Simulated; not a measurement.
# NaLuSe₂ seen along its three axes

NaLuSe₂ (space group P4̄m2, No. 115), with a = 4.315 Å and c = 6.851 Å. Cell and atoms were relaxed with PBEsol.

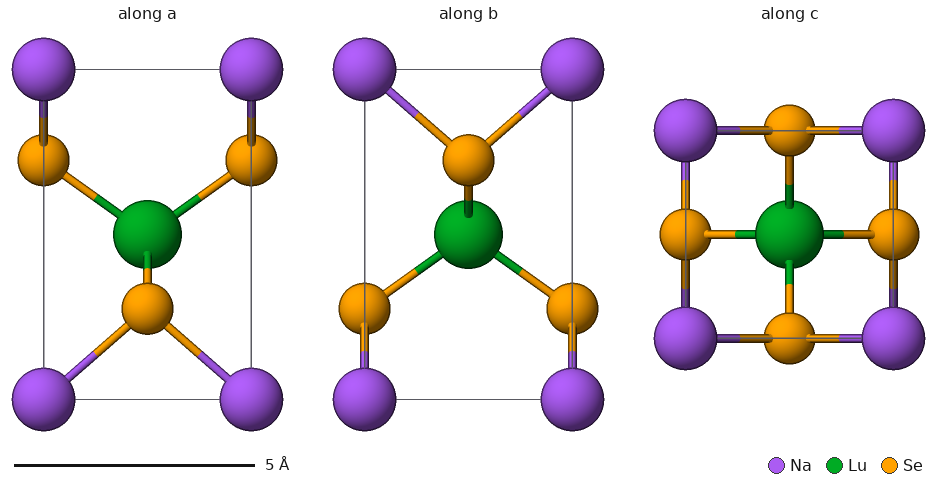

Down c the outline of the cell is a square, 4.31 Å on a side. The other two views show the cell's height c = 6.85 Å.

Atoms that lie behind one another merge in such a view: the 13 balls drawn show at 8 places down a, 8 places down b and 9 places down c.

This arrangement was built for the calculation; it isn't taken from a measured crystal.

Measured cost: 32 s on 4 threads of Arm Neoverse V1, shared host (cell relaxation, PBEsol, NaLuSe2, 4 atoms, k-mesh 6×6×4, cutoff 420 eV).
